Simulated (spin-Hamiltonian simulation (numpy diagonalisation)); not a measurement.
# Powder EPR of a silicon-centred radical at 9.6 GHz

A spin Hamiltonian for a silicon-centred radical, solved numerically at 9.6 GHz and averaged over a powder, gives this EPR spectrum. It is a simulation with set parameters, not a fit to a sample.

| parameter | value |
| --- | --- |
| electron spin S | 1/2 |
| g along x, y, z | 2.0073, 2.0073, 2.0010 |
| A(²⁹Si) along x, y, z (MHz) | −813, −813, −974 |
| isotopes | natural (4.7 % ²⁹Si) |
| microwave frequency (GHz) | 9.6 |
| line width, peak to peak (mT) | 0.8 |

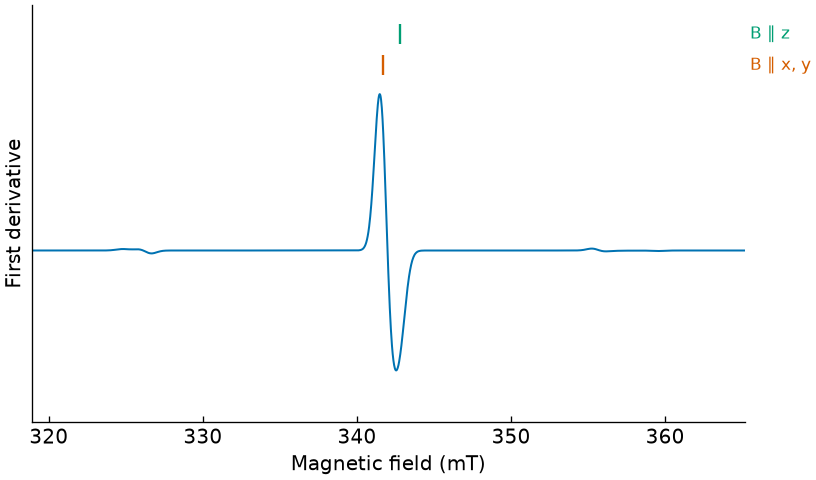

The marks above the curve show where single crystallites absorb with the field along the named axis, hyperfine splitting left out. Only 4.7 % of Si atoms are ²⁹Si, so its hyperfine splitting of 29 to 35 mT shows in weak satellites beside a strong signal from atoms without a nuclear spin.
